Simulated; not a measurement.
Consider CH2ClGa···CH4.

```csv
atom,x (Å),y (Å),z (Å)
Ga,-0.9035,0.2427,-1.2985
C,1.0690,0.5970,1.1386
C,-1.2346,-1.4976,-0.8917
H,0.1356,0.0399,1.2506
Cl,-1.1553,2.3399,-1.3064
H,1.7605,0.2590,1.9101
H,1.5265,0.4035,0.1651
H,0.8822,1.6638,1.2502
H,-0.3519,-2.0147,-0.5146
H,-1.7285,-2.0337,-1.7032
```

The product side of a reaction path; geometry: PBE0-D4/def2-TZVP; a saddle point, not a minimum.

Computed with RKS PBE0-D4/def2-TZVPP.

Q: Predict the electron density and electron localisation function between the atoms.

A: C2···Ga1 (3.16 Å): the density falls to about 0.06 e/Å³ on the way; the ELF dips to about 0.05 between them.
Ga–Cl (2.11 Å): ρ is about 0.77 e/Å³ halfway; the ELF peaks at about 0.80 in the valence shell of Cl, 0.9 Å from its nucleus, and is about 0.55 at the midpoint.
C–H (1.09 Å): the density is about 2 e/Å³ at the midpoint; the ELF climbs to about 1 towards the hydrogen, as it does in any bond to H: an ordinary covalent bond to hydrogen.

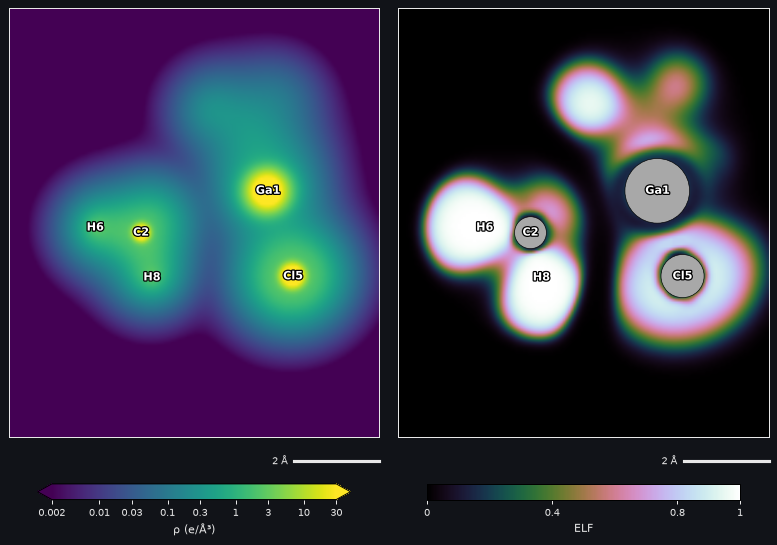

Computed electron density and electron localisation function on the plane of atoms H6, C2 and H8, in this order. Grey discs cover the atomic cores in the ELF map. 

Time and hardware: a run of the PBE0-D4/def2-TZVPP calculation behind this (10 atoms in its input) took 3 s of wall time on 4 threads of Arm Neoverse V2. The command was `dft run in.yaml --threads 4 --pin off --events-out ev --progress --plain --max-ram 9574MiB`. The host was shared, so the time is rough. The program was a development build.
